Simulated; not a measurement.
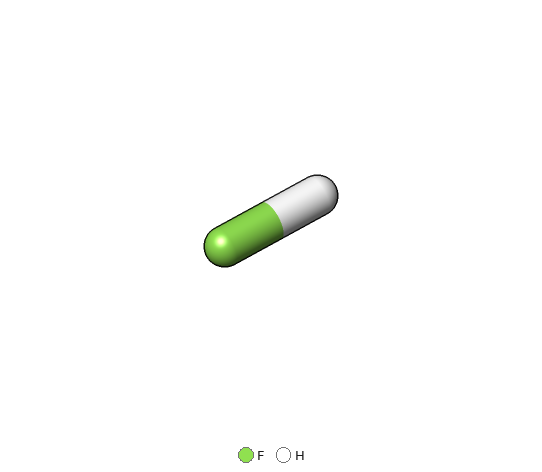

The computed structure is the end point of a PBE0-D4/def2-TZVP optimisation. Properties computed with RKS PBE0-D4/def2-TZVP.

### Estimate the harmonic zero-point energy.

24.8 kJ/mol.

### Give the dipole moment at this level.

1.93 D.

The PBE0-D4/def2-TZVP vibrational analysis behind this (2 atoms in its input) took 0.85 s on 4 threads of Arm Neoverse V1. The host was shared, so the time is rough. The program was a development build.
